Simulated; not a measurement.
**Ba on Au(111): change of the work function**

How does one ordered layer of Ba (hcp site) change the work function of Au(111), and what dipole does each adsorbate carry?

Main program and level: unnamed code; plane-wave DFT, r2SCAN, built-in PAW, in the first sound run; inputs show where later runs differ.

## Step 1: Set-up

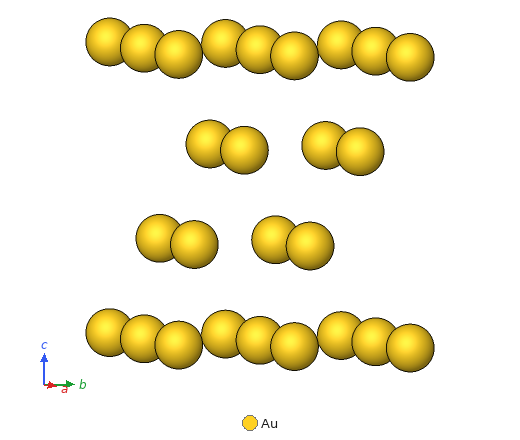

The cell as given, from the side, with the c axis up (gold yellow). 2×2×1 cells are drawn. Some periodic images of atoms are drawn too.

The cell holds 4 atoms: 4 Au. Its edges and angles: a = 2.885 Å, b = 2.885 Å, c = 25.067 Å, α = 90.0°, β = 90.0°, γ = 60.0°. Vacuum lies along c.

## Step 2: The clean slab

The bare slab comes first, as the zero from which every change is counted. The two lowest layers are held at bulk places and the upper ones relax. The dipole correction removes the false field that a one-sided slab makes across the periodic vacuum, so each face gets a flat vacuum level of its own.

File input.yaml:

```yaml
crystal:
  lattice:
    - [2.8849956672, 0.0, 0.0]
    - [1.4424978336, 2.4984795376, 0.0]
    - [0.0, 0.0, 25.0667672949]
  atoms:
    - { symbol: Au, position: [0.0, 0.0, 0.3590411118] }
    - { symbol: Au, position: [0.3333333333, 0.3333333333, 0.4530137039] }
    - { symbol: Au, position: [0.6666666667, 0.6666666667, 0.5469862961] }
    - { symbol: Au, position: [0.0, 0.0, 0.6409588882] }
kpoints:
  mp_grid: { grid: [12, 12, 1] }
hamiltonian:
  xc: r2scan
scf:
  occupations: { method: fermi_dirac, width: 0.1 }
  convergence: { dr2_threshold: 1.0e-08 }
efield:
  axis: 3
  dipole_correction: true
  ramp_position: 0.97
  ramp_width: 0.06
relax:
  f_tol: 0.02
  max_steps: 60
  constraints: [{ sites: [0, 1] }]
output:
  write_potential: true
  write_density: true
  volumetric_format: npy
```

Run with:

```sh
> dft run input.yaml --threads 4 --pin off --max-ram 12288MiB --backend cpu --events-out ev --progress --plain --runs-dir out
```

Numbers of over 12 decimals in the logs are rounded to 6 here.

Output:

```text
Engine: dft, aarch64-unknown-linux-gnu
Pseudopotentials: kind: paw
Pseudopotential: Au, paw, valence charge 19, recommended cutoff 500 eV (meta_gga), Au.paw
Functional definition: r2SCAN
  parameter k0 = 0.174
  parameter k1 = 0.065
  parameter a1 = 4.9479
  exchange = r2scan_x(k0 = k0, k1 = k1, a1 = a1)
  correlation = r2scan_c
Crystal: 4 atoms, lattice volume = 180.684 Å³
Basis set: ecut = 500 eV, 4543 PW (Γ), exchange–correlation on 96×96×768 points (64 copies of the dense FFT grid, shifted against one another)
Bands: 46, of which v1, the nominal top of the filled ones, is band 38 counted from 1 (37 counted from 0)
Symmetry: 6 space group operations
k-points: 19 of 144 (time reversal used)
Non-local potential: Au, projectors of the file, l = 0: 3, l = 1: 2, l = 2: 2, l = 3: 1
PAW form: soft (Blöchl's): semilocal exchange-correlation on the pseudo side does not see the compensation charge
PAW frozen core: Au, regenerated for the run's functional (the file was generated under x = pbe(κ = 0.804, μ = 0.219515), c = pbe(β = 0.066725))
PAW one-centre angular grid: Au, 590 points (default); XC on 160 Gauss nodes
Initial density: superposition of atomic densities (neutral atoms: chi_scale 0, normalization atom), corrected by the library's trained network
Initial wavefunctions: pseudopotential atomic-orbital guess
Functional: x = r2scan, c = r2scan; τ floored in thin density (d = 2e-4 eV/Å³)
SCF iter   1: F=—  HF=-52653.260472 eV  |F-HF|=—  |Δ(HF+E_count)|=         —  Δρ=9.17e-3  dr2=2.38e-1  dr2_τ=1.41e-2  ethr=1.77e-3  p=0.000 e·Å  D=1.01e-13 V/Å  ΔV_dip=-0.00 eV  dr2_dipole=2.14e-7  V_vac-E_F(+/−)=4.91/4.91 eV  ⟨swp⟩=8.6  Hψ=3838  notcnv=0  defer=9
efield: sawtooth ramp at fractional position 0.9700 (set: `efield.ramp_position`, or a place that a band, a saddle search or an elastic batch's reference lends), width 0.0600; the density the first Hamiltonian is built on has a dipole p = 0.000 e·Å; the dipole correction subtracts the counter field D = 1.01e-13 V/Å, which shifts the + side's vacuum level by -0.00 eV against the − side's; the planar-averaged density in the ramp window peaks in size at 1.8e-5 e/Å³
preconditioner: auto → LDOS  [metal: Δε(μ)=0.112 eV  Ē_g=9.709 eV  σ=0.100 eV  W_gap=0.27  n_scr=18 (ndim 8)  ℏωp=18.3 eV  f_vac=0.579  D(μ)=1.59/eV (n_scr^D=10)  β→1.0]
SCF iter   2: F=—  HF=-52653.286711 eV  |F-HF|=—  |Δ(HF+E_count)|=   2.62e-2  Δρ=9.66e-3  dr2=1.57e-1  dr2_τ=2.08e-2  ethr=3.13e-4  p=0.000 e·Å  D=2.04e-5 V/Å  ΔV_dip=-0.00 eV  dr2_dipole=2.05e-7  V_vac-E_F(+/−)=5.03/5.03 eV  ⟨swp⟩=2.9  Hψ=1988  notcnv=0  defer=33
SCF iter   3: F=—  HF=-52653.242312 eV  |F-HF|=—  |Δ(HF+E_count)|=   4.44e-2  Δρ=7.56e-4  dr2=4.47e-3  dr2_τ=2.14e-4  ethr=2.06e-4  p=0.000 e·Å  D=6.76e-6 V/Å  ΔV_dip=-0.00 eV  dr2_dipole=4.07e-8  V_vac-E_F(+/−)=5.06/5.06 eV  ⟨swp⟩=2.6  Hψ=1691  notcnv=0  defer=33
SCF iter   4: F=—  HF=-52653.242891 eV  |F-HF|=—  |Δ(HF+E_count)|=   5.79e-4  Δρ=4.21e-4  dr2=1.02e-3  dr2_τ=5.65e-5  ethr=5.88e-6  p=-0.000 e·Å  D=-3.41e-6 V/Å  ΔV_dip=0.00 eV  dr2_dipole=4.23e-9  V_vac-E_F(+/−)=5.11/5.11 eV  ⟨swp⟩=2.3  Hψ=1504  notcnv=0  defer=33
SCF iter   5: F=—  HF=-52653.242699 eV  |F-HF|=—  |Δ(HF+E_count)|=   1.92e-4  Δρ=1.60e-4  dr2=4.20e-5  dr2_τ=4.58e-6  ethr=1.34e-6  p=-0.000 e·Å  D=-8.91e-7 V/Å  ΔV_dip=0.00 eV  dr2_dipole=2.37e-10  V_vac-E_F(+/−)=5.10/5.10 eV  ⟨swp⟩=2.0  Hψ=1268  notcnv=0  defer=33
SCF iter   6: F=—  HF=-52653.242696 eV  |F-HF|=—  |Δ(HF+E_count)|=   3.56e-6  Δρ=3.20e-5  dr2=2.48e-6  dr2_τ=1.78e-7  ethr=5.53e-8  p=0.000 e·Å  D=7.38e-7 V/Å  ΔV_dip=-0.00 eV  dr2_dipole=2.08e-10  V_vac-E_F(+/−)=5.10/5.10 eV  ⟨swp⟩=2.8  Hψ=1456  notcnv=0  defer=33
SCF iter   7: F=—  HF=-52653.242688 eV  |F-HF|=—  |Δ(HF+E_count)|=   7.88e-6  Δρ=1.14e-5  dr2=1.88e-7  dr2_τ=4.35e-8  ethr=3.26e-9  p=-0.000 e·Å  D=-2.26e-7 V/Å  ΔV_dip=0.00 eV  dr2_dipole=8.62e-12  V_vac-E_F(+/−)=5.10/5.10 eV  ⟨swp⟩=2.2  Hψ=1490  notcnv=0  defer=33
SCF iter   8: F=—  HF=-52653.242688 eV  |F-HF|=—  |Δ(HF+E_count)|=   1.03e-7  Δρ=3.87e-6  dr2=1.81e-8  dr2_τ=2.32e-9  ethr=2.47e-10  p=0.000 e·Å  D=3.69e-8 V/Å  ΔV_dip=-0.00 eV  dr2_dipole=8.76e-14  V_vac-E_F(+/−)=5.10/5.10 eV  ⟨swp⟩=3.4  Hψ=1903  notcnv=0  defer=33
SCF iter   9: F=-52653.242688 eV  HF=-52653.242688 eV  |F-HF|=8.73e-10  |Δ(HF+E_count)|=   2.69e-8  Δρ=9.29e-7  dr2=2.31e-9  dr2_τ=2.06e-10  ethr=1.32e-11  p=0.000 e·Å  D=4.67e-8 V/Å  ΔV_dip=-0.00 eV  dr2_dipole=8.53e-13  V_vac-E_F(+/−)=5.10/5.10 eV  ⟨swp⟩=9.7  Hψ=5901  notcnv=0
SCF 1 converged in 9 iterations: F = -52653.242688 eV  dr2 = 2.31e-9
  greatest PAW one-centre occupation: 1.003 electrons in one spin orbital (limit 2), on the Au atom at site 3 (counted from 0), in its partial waves of l = 0
relax step   1: F+E_penalty+E_count = -52653.24268801 eV  Δ(F+E_penalty+E_count) = +0.000e0 eV  max|allowed force component| = 2.853e-1 eV/Å  Δτ_max = 0.0000 Å  (9 SCF iters, accepted)
Initial density: handed on by an earlier stage of this run
Initial wavefunctions: those handed on with the density
iter 1 solved again at ethr=1.00e-4 eV; its pass at ethr=3.10e-3 eV (dr2=7.63e-2 eV) is discarded
SCF iter   1: F=—  HF=-52652.612877 eV  |F-HF|=—  |Δ(HF+E_count)|=         —  Δρ=4.27e-3  dr2=7.69e-2  dr2_τ=6.44e0  ethr=1.00e-4  p=0.000 e·Å  D=6.24e-6 V/Å  ΔV_dip=-0.00 eV  dr2_dipole=1.75e-2  V_vac-E_F(+/−)=5.11/5.11 eV  ⟨swp⟩=2.0  Hψ=3837  notcnv=0  defer=21
efield: sawtooth ramp at fractional position 0.9700 (set: `efield.ramp_position`, or a place that a band, a saddle search or an elastic batch's reference lends), width 0.0600; the density the first Hamiltonian is built on has a dipole p = 0.000 e·Å; the dipole correction subtracts the counter field D = 6.24e-6 V/Å, which shifts the + side's vacuum level by -0.00 eV against the − side's; the planar-averaged density in the ramp window peaks in size at 2.3e-5 e/Å³
preconditioner: auto → LDOS  [metal: Δε(μ)=0.092 eV  Ē_g=9.522 eV  σ=0.100 eV  W_gap=0.22  n_scr=18 (ndim 8)  ℏωp=18.3 eV  f_vac=0.573  D(μ)=1.90/eV (n_scr^D=10)  β→1.0]
SCF iter   2: F=—  HF=-52653.284321 eV  |F-HF|=—  |Δ(HF+E_count)|=   6.71e-1  Δρ=6.21e-3  dr2=1.68e-1  dr2_τ=2.76e-3  ethr=1.00e-4  p=-0.017 e·Å  D=-1.70e-2 V/Å  ΔV_dip=0.43 eV  dr2_dipole=5.04e-3  V_vac-E_F(+/−)=5.53/5.10 eV  ⟨swp⟩=3.0  Hψ=2116  notcnv=0  defer=21
SCF iter   3: F=—  HF=-52653.259979 eV  |F-HF|=—  |Δ(HF+E_count)|=   2.43e-2  Δρ=4.02e-3  dr2=5.36e-2  dr2_τ=9.03e-4  ethr=1.00e-4  p=-0.012 e·Å  D=-1.17e-2 V/Å  ΔV_dip=0.29 eV  dr2_dipole=8.71e-4  V_vac-E_F(+/−)=5.40/5.11 eV  ⟨swp⟩=2.0  Hψ=1201  notcnv=0  defer=26
[...]
SCF iter   7: F=—  HF=-52653.256318 eV  |F-HF|=—  |Δ(HF+E_count)|=   9.54e-7  Δρ=2.14e-5  dr2=5.98e-6  dr2_τ=6.01e-8  ethr=2.09e-7  p=-0.002 e·Å  D=-1.68e-3 V/Å  ΔV_dip=0.04 eV  dr2_dipole=2.44e-6  V_vac-E_F(+/−)=5.14/5.10 eV  ⟨swp⟩=1.8  Hψ=991  notcnv=0  defer=32
SCF iter   8: F=—  HF=-52653.256312 eV  |F-HF|=—  |Δ(HF+E_count)|=   5.51e-6  Δρ=6.54e-6  dr2=3.77e-7  dr2_τ=3.80e-9  ethr=7.87e-9  p=-0.002 e·Å  D=-1.81e-3 V/Å  ΔV_dip=0.05 eV  dr2_dipole=1.09e-7  V_vac-E_F(+/−)=5.14/5.10 eV  ⟨swp⟩=2.1  Hψ=1347  notcnv=0  defer=32
SCF iter   9: F=—  HF=-52653.256312 eV  |F-HF|=—  |Δ(HF+E_count)|=   4.01e-8  Δρ=2.36e-6  dr2=5.48e-8  dr2_τ=7.01e-10  ethr=4.96e-10  p=-0.002 e·Å  D=-1.80e-3 V/Å  ΔV_dip=0.05 eV  dr2_dipole=1.62e-8  V_vac-E_F(+/−)=5.14/5.10 eV  ⟨swp⟩=2.2  Hψ=1258  notcnv=0  defer=32
SCF iter  10: F=-52653.256312 eV  HF=-52653.256312 eV  |F-HF|=2.47e-10  |Δ(HF+E_count)|=   4.01e-9  Δρ=6.44e-7  dr2=1.51e-9  dr2_τ=9.83e-11  ethr=1.32e-11  p=-0.002 e·Å  D=-1.79e-3 V/Å  ΔV_dip=0.04 eV  dr2_dipole=4.77e-11  V_vac-E_F(+/−)=5.14/5.10 eV  ⟨swp⟩=9.9  Hψ=5984  notcnv=0
SCF 3 converged in 10 iterations: F = -52653.256312 eV  dr2 = 1.51e-9
relax step   3: F+E_penalty+E_count = -52653.25631199 eV  Δ(F+E_penalty+E_count) = -4.277e-3 eV  max|allowed force component| = 3.701e-3 eV/Å  Δτ_max = 0.0704 Å  (10 SCF iters, accepted)
NSCF: frozen V_eff on 19 k-points
the band table was solved once a step of the walk had ended and its energy, with any forces and stress, was formed, with the checks that follow a solve (4944 applications of the Hamiltonian). They found nothing against the state; the energy, forces and stress were not computed again (output.eigenvalues in the input reference)
iter 1 solved again at ethr=1.99e-12 eV; its pass at ethr=3.10e-3 eV (dr2=1.51e-9 eV) is discarded
SCF iter   1: F=—  HF=-52653.256312 eV  |F-HF|=—  |Δ(HF+E_count)|=         —  Δρ=6.44e-7  dr2=1.51e-9  dr2_τ=9.83e-11  ethr=1.99e-12  p=-0.002 e·Å  D=-1.79e-3 V/Å  ΔV_dip=0.04 eV  dr2_dipole=4.77e-11  V_vac-E_F(+/−)=5.14/5.10 eV  ⟨swp⟩=2.1  Hψ=3556  notcnv=0
efield: sawtooth ramp at fractional position 0.9700 (kept from the solve that this one continues, or follows in the run), width 0.0600; the density the first Hamiltonian is built on has a dipole p = -0.002 e·Å; the dipole correction subtracts the counter field D = -1.79e-3 V/Å, which shifts the + side's vacuum level by +0.04 eV against the − side's; the planar-averaged density in the ramp window peaks in size at 2.0e-5 e/Å³
preconditioner: auto → LDOS  [metal: Δε(μ)=0.094 eV  Ē_g=9.584 eV  σ=0.100 eV  W_gap=0.23  n_scr=18 (ndim 8)  ℏωp=18.3 eV  f_vac=0.575  D(μ)=1.81/eV (n_scr^D=10)  β→1.0]
iter 2 met the thresholds in force, and the SCF goes on: an eigenvalue changes by 6.60 meV, over its tolerance of 3.16 meV (output.eigenvalues, Limitations)
SCF iter   2: F=-52653.256312 eV  HF=-52653.256312 eV  |F-HF|=2.31e-9  |Δ(HF+E_count)|=  6.91e-10  Δρ=6.72e-7  dr2=3.26e-9  dr2_τ=1.08e-10  ethr=1.98e-12  p=-0.002 e·Å  D=-1.79e-3 V/Å  ΔV_dip=0.04 eV  dr2_dipole=1.28e-10  V_vac-E_F(+/−)=5.14/5.10 eV  ⟨swp⟩=9.2  Hψ=5620  notcnv=0
iter 3 met the thresholds in force, and the SCF goes on: an eigenvalue changes by 5.26 meV, over its tolerance of 3.16 meV (output.eigenvalues, Limitations)
SCF iter   3: F=-52653.256312 eV  HF=-52653.256312 eV  |F-HF|=3.27e-10  |Δ(HF+E_count)|=  3.42e-10  Δρ=1.00e-7  dr2=7.24e-11  dr2_τ=1.13e-12  ethr=1.98e-12  p=-0.002 e·Å  D=-1.79e-3 V/Å  ΔV_dip=0.04 eV  dr2_dipole=2.50e-11  V_vac-E_F(+/−)=5.14/5.10 eV  ⟨swp⟩=7.0  Hψ=5446  notcnv=0
Mixer restart at iter 3: flushing history
SCF iter   4: F=-52653.256312 eV  HF=-52653.256312 eV  |F-HF|=1.01e-7  |Δ(HF+E_count)|=   3.11e-9  Δρ=9.75e-7  dr2=6.81e-8  dr2_τ=2.24e-10  ethr=1.00e-12  p=-0.002 e·Å  D=-1.79e-3 V/Å  ΔV_dip=0.04 eV  dr2_dipole=3.37e-8  V_vac-E_F(+/−)=5.14/5.10 eV  ⟨swp⟩=2.2  Hψ=1242  notcnv=0  κ⁻¹=1.0e0(r=1)
SCF iter   5: F=-52653.256312 eV  HF=-52653.256312 eV  |F-HF|=9.68e-10  |Δ(HF+E_count)|=   2.68e-9  Δρ=1.72e-7  dr2=7.89e-10  dr2_τ=6.87e-12  ethr=1.00e-12  p=-0.002 e·Å  D=-1.79e-3 V/Å  ΔV_dip=0.04 eV  dr2_dipole=6.84e-11  V_vac-E_F(+/−)=5.14/5.10 eV  ⟨swp⟩=7.1  Hψ=5368  notcnv=0
SCF 4 converged in 5 iterations: F = -52653.256312 eV  dr2 = 7.89e-10
NSCF: frozen V_eff on 19 k-points
the band table was solved once a step of the walk had ended and its energy, with any forces and stress, was formed, with the checks that follow a solve (3760 applications of the Hamiltonian). They found nothing against the state; the energy, forces and stress were not computed again (output.eigenvalues in the input reference)
WARN: The output density's exchange-correlation potential varies sharply where the density is thin. Do not read a vacuum level from v_tot or v_xc, or from such a field of the output density. On a cell that repeats whose density bears no net charge and no dipole along the vacuum's axis use v_es (v_loc + v_h of the components); under efield.dipole_correction with no amplitude use v_es + v_field, which holds any externa [...]
SCF converged after 5 iterations
an eigenvalue changed by more than its tolerance at an iteration that met the thresholds in force, so the SCF went on 2 times, its first undamped step at iteration 3: the last check found none over its tolerance
Free energy (F): -52653.256312 eV
Harris-Foulkes:  -52653.256312 eV  (|F-HF|=9.68e-10)
Internal energy: -52653.200589 eV  (E = F + TS)
E sigma→0 (E₀):  -52653.228450 eV
Entropy (-TS):   -0.055723 eV (-13.931 meV/atom)
Fermi energy:    4.527206 eV
Dipole field:    D = -0.001783 V/Å  (p = -0.001780 e·Å, saw-weighted, corrected)
Work function:   Φ+ = 5.1430 eV   Φ− = 5.0983 eV
Levels:          The Fermi level and band energies are counted from a zero that moves with the ramp; work functions are not
--- Per-component energies (eV) ---
  E_band       = -2101.406958
  E_kinetic    = 2420.640243
  E_local      = -125793.126094  (includes V_loc(G=0)·N_el)
  E_nonlocal   = 304.173033
  E_hartree    = 61805.079330
  E_xc         = -870.392630
  E_vxc        = -1224.696953  (∫ρ·V_xc dr)
  E_paw        = -38925.635242  (= ΣΔE_a)
  E_vpaw       = -1502.626983  (= ΣTr[D̂ρ^β])
  E_aug_tail   = 0.002813  (compensation charges beyond the density's cutoff)
  E_vtau       = 84.056452  (kinetic-family band-sum trace: ∫τ·v_τ [+ j·A + Jᵃ·Aᵃ] dr)
  E_efield     = 0.000002  (sawtooth field / dipole correction)
  E_vefield    = 0.005343  (∫n·V_field dr)
  E_ewald      = 48406.763252
  E_core_change = -0.705295  (= ΣΔE_core)
  E_smearing   = -0.055723  (= −TS)
  E_closure    = -0.000000  (closes the sum)
  Σ components = -52653.256312   (vs F -52653.256312, Δ=0.00e0)
--- Forces (eV/Å), atoms counted from 1 ---
  atom   1  Au    -0.00000000     0.00000000    -0.28674878
  atom   2  Au     0.00000000     0.00000000     0.29157382
  atom   3  Au    -0.00000000    -0.00000000    -0.00117115
  atom   4  Au     0.00000000    -0.00000000    -0.00365173
  max |Σ_I F_I| component: 2.15e-6 eV/Å
--- Band table (eV; the first three rows and the last of 19) ---
  k-point 0: bands = [... 34 lower, 1.4238, 1.9335, 1.9335, 2.2463, 2.2463, 3.1799, 4.6850, 9.1445, ... 4 higher]
  k-point 1: bands = [... 34 lower, 1.4821, 1.6780, 1.9282, 2.0938, 2.2537, 3.5874, 5.2778, 9.2591, ... 4 higher]
  k-point 2: bands = [... 34 lower, 1.4117, 1.4458, 1.9102, 2.2706, 2.4201, 4.3139, 6.5266, 9.6165, ... 4 higher]
  k-point 18: bands = [... 34 lower, 2.1090, 2.1300, 7.5754, 7.5870, 7.6256, 8.2256, 9.6125, 9.6302, ... 4 higher]
--- Relaxed structure (3 steps of the walk, 3 accepted, 0 SCFs on fresh bases) ---
  F+E_penalty+E_count = -52653.25631199 eV   max|allowed force component| = 3.701e-3 eV/Å
  atoms:
    - { symbol: Au, position: [0.0, 0.0, 0.359041] }
    - { symbol: Au, position: [0.333333, 0.333333, 0.453014] }
    - { symbol: Au, position: [0.666667, 0.666667, 0.548335] }
    - { symbol: Au, position: [7.942972418678758e-18, 0, 0.645899] }
```

The job ended after 29 s (4 threads of Arm Neoverse V2, shared host; peak memory 0.94 GiB).

The steps of the relaxation:

```csv
step,energy less that of the first step (eV),largest force component (eV/Å)
1,0.0000,0.2853
2,-0.0093,0.1296
3,-0.0136,0.0037
```

The run keeps the 6 symmetry operations that it works with, so distortions that break them were not tested.

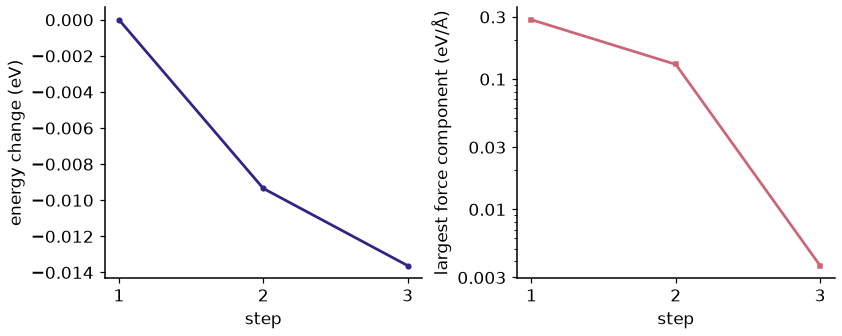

Energy and largest force along the relaxation.

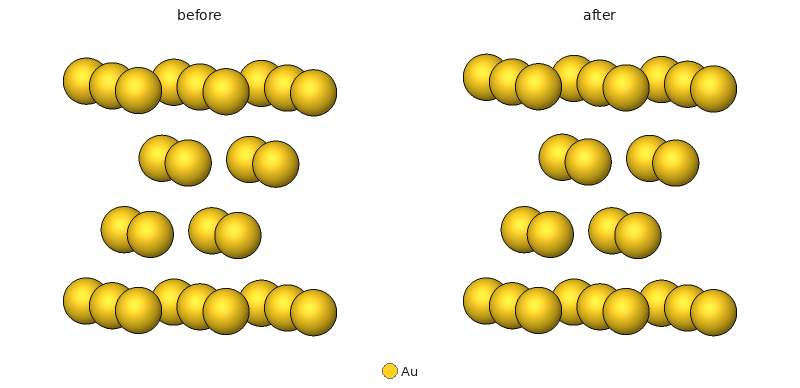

Before and after, at one scale.

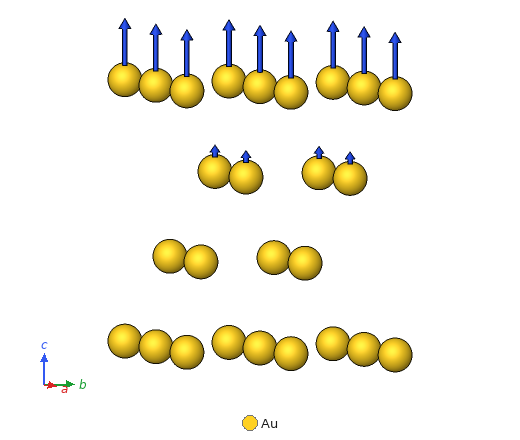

Displacements in the relaxation, exaggerated; the longest in the cell stands for 0.12 Å. 2×2×1 cells are drawn. Some periodic images of atoms are drawn too.

The atoms that moved most (Å):

```csv
atom,dx,dy,dz,length
Au4,0.000,0.000,0.124,0.124
Au3,0.000,0.000,0.034,0.034
```

This step gave:

```
energy at zero smearing        : -52653.2285 eV
work function, upper face      : 5.143 eV
work function, lower face      : 5.098 eV
dipole along the normal        : -0.001780 e·Å
step between the vacuum levels : 0.04467 eV
```

Running mean over 2.356 Å of the planar mean; the ramp of the sawtooth is left out. The electron's electrostatic potential energy less the Fermi level by z:

```csv
z (Å),electron's electrostatic potential energy less the Fermi level (eV)
4,5.10
5,5.09
6,5.04
7,4.05
8,-3.36
9,-8.16
10,-8.52
11,-8.61
12,-8.42
13,-8.37
14,-8.42
15,-7.69
16,-8.11
17,-4.91
18,3.31
19,5.04
20,5.14
21,5.14
22,5.14
```

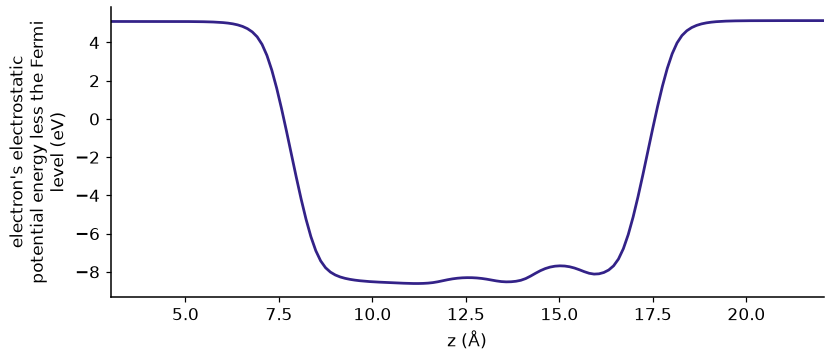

Electron's electrostatic potential energy less the Fermi level against z.

The relaxation took 3 steps and lowered the energy by 0.014 eV; the largest force on the free atoms ends at 0.0037 eV/Å.

The work function of the upper face is 5.14 eV.

[end of part 1 of 5]

[Logs are printed without paths, hosts, clocks, repeated set-up lines and the standing remarks that a program may print on its own settings, such as how far it seeks lower states.]

[Hosts, paths, dates, database ids (printed as entryN), source tags and the programs' standing remarks are cut or masked in the printed files.]

[Maps of the electrostatic potential energy from the program leave out the sawtooth potential of an applied field or a dipole correction, so their vacuum need not be flat; planar profiles and work functions include it.]
